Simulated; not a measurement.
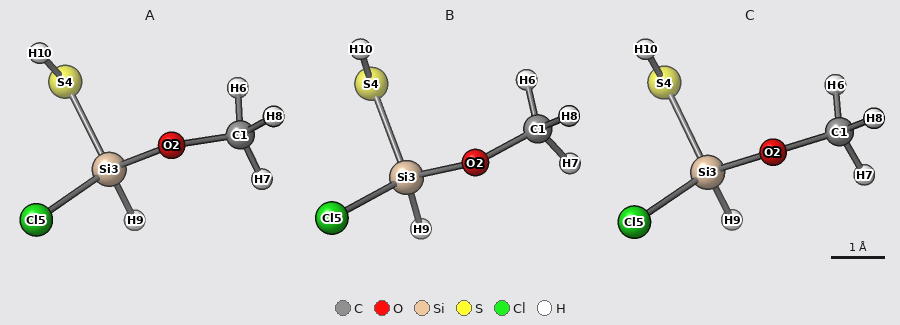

3 geometries from one relaxation of CH5ClOSSi (coarse preliminary run), in shuffled order. The picture is a ball-and-stick view, seen face on.

The start comes from a force field.

All numbers below come from RKS PBE-D4/def2-SVP. (force threshold 0.03 eV/Å; at most 200 steps)

Order the frames from highest to lowest energy.

Answer. A, C, B. They are steps 0, 3, 8, at +0.438 eV, +0.021 eV relative to the last. The largest move after the best rigid fit is that of H10, 0.41 Å. Largest moves by element: H 0.41 Å, O 0.34 Å, S 0.19 Å, Cl 0.18 Å, Si 0.17 Å, C 0.13 Å. Near-neighbour distances that change, for instance: Si3–S4 2.040 → 2.151 Å, C1–H7 1.045 → 1.113 Å, S4–H10 1.308 → 1.363 Å, C1–H6 1.154 → 1.112 Å. Among the angles between lasting bonds that change: S4–Si3–H9 114.5° → 105.4°, Si3–S4–H10 99.8° → 93.2°, C1–O2–Si3 118.2° → 124.4°. Among other motions, groups turn about O2–Si3 by about 30°. After 7 accepted moves (8 points after the start) the energy has fallen by 0.438 eV. The largest force component goes from 3.8 to 0.022 eV/Å. The line search rejected the trial step at point 7 of the run, counted from 0. The run took roughly 30 core-seconds on a shared host.

Hardware used: 2 threads of AMD EPYC 7R13. The machine was shared with other jobs. The program was a development build.
